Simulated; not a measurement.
# Atoms in SnO

SnO (space group Pm3̄m, No. 221); a = 3.081 Å. This is the relaxed structure, by PBEsol.

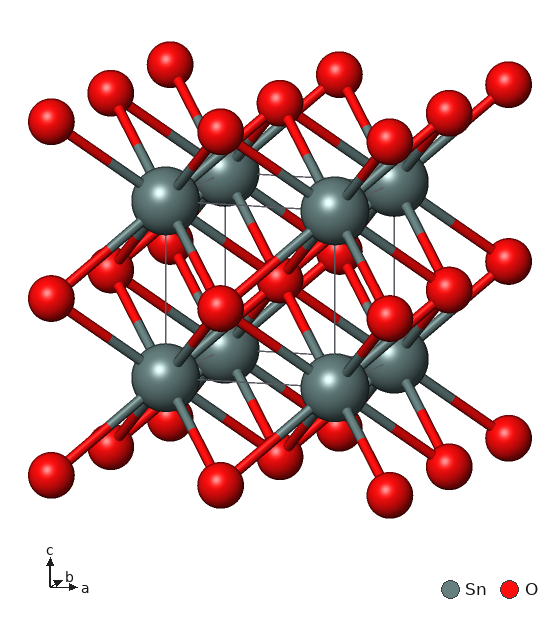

Atoms beyond the cell are drawn where they complete the neighbours of those inside.

## Exercises

1. How many O atoms surround each Sn, and how are they arranged?
2. And seen from O: to which atoms is it bound?
3. Which formula do these two numbers give?

## Answers

1. Eight O, at the corners of a regular cube, 2.67 Å away.
2. To eight Sn.
3. Each Sn has 8 bonds to O and each O has 8 to Sn, so there is 8/8 = 1 O for each Sn: SnO.

The structure was constructed for the calculation and doesn't come from an experiment.

The run (cell relaxation, PBEsol, SnO, 2 atoms, k-mesh 12×12×12, cutoff 420 eV) took 2.1 s on 4 threads of Arm Neoverse V2, shared host.
